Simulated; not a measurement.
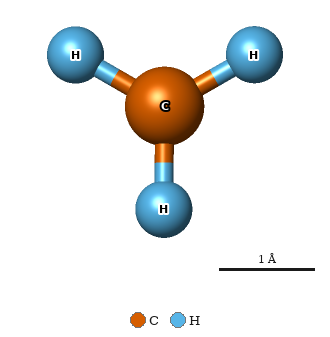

*The structure as given in the input (ball-and-stick view, seen at a tilt).*

Bond lengths as drawn: C–H 1.09 Å.

## Run report: CH3, single-point calculation

- system: CH3, multiplicity 2
- method: SVWN5/def2-SVP, UKS

The geometry was optimised with B3LYP/def2-SVP.

## Log
```
Functional definition: SVWN5
  name "SVWN5"
  exchange = slater_x
  correlation = vwn5_c
332 factors; their error is unknown
mean field evaluation 1: about -1068.4523 eV, gradient 2.5e1 eV
mean field evaluation 2: about -1066.2069 eV, gradient 3.2e1 eV
mean field evaluation 4: about -1071.9820 eV, gradient 5.0e-2 eV
mean field evaluation 8: about -1071.9719 eV, gradient 2.5e-3 eV
mean field -1071.97189710 eV, -39.3942406096 hartree, gradient 4.5e-6 eV, S^2 0.752525; 0 other end points of the search recorded, 0 dependent functions left out
reference -1071.97191687 eV, -39.3942413362 hartree; 5, 4 occupied and 24, 25 virtual orbitals, 332 factors
Total energy: -1071.97191687 eV, -39.3942413362 hartree
```

This output came from the following input.

## The input
```yaml
crystal:
  periodic: [false, false, false]
  atoms:
    - {symbol: C, position_ang: [0.009675, -1.846243, -0.021985]}
    - {symbol: H, position_ang: [-1.079743, -1.842041, 0.032500]}
    - {symbol: H, position_ang: [0.601101, -1.927135, 0.890972]}
    - {symbol: H, position_ang: [0.507657, -1.770511, -0.989506]}
basis:
  gaussian:
    orbitals: def2-SVP
magnetization:
  spin_polarized: true
  initial_magnetization: 1
hamiltonian:
  xc: {name: SVWN5}
```

Command:
```bash
dft run in.yaml --threads 8 --pin off --max-ram 17400MiB --events-out events.jsonl --progress --plain --runs-dir runs
```

## Summary

- outcome: converged
- total energy: −39.394241 hartree
- basis functions: 29
- ⟨S²⟩: 0.753
- SCF solution under orbital rotations: stable
- hardware: 8 threads of Arm Neoverse V2, 24 GiB of memory available, shared host
- peak memory: 0.085 GiB

Cost: the run behind this (4 atoms in its input) took 0.08 s (wall time) on 8 threads of Arm Neoverse V2. The machine was shared, so the time is rough. The program was a development build.
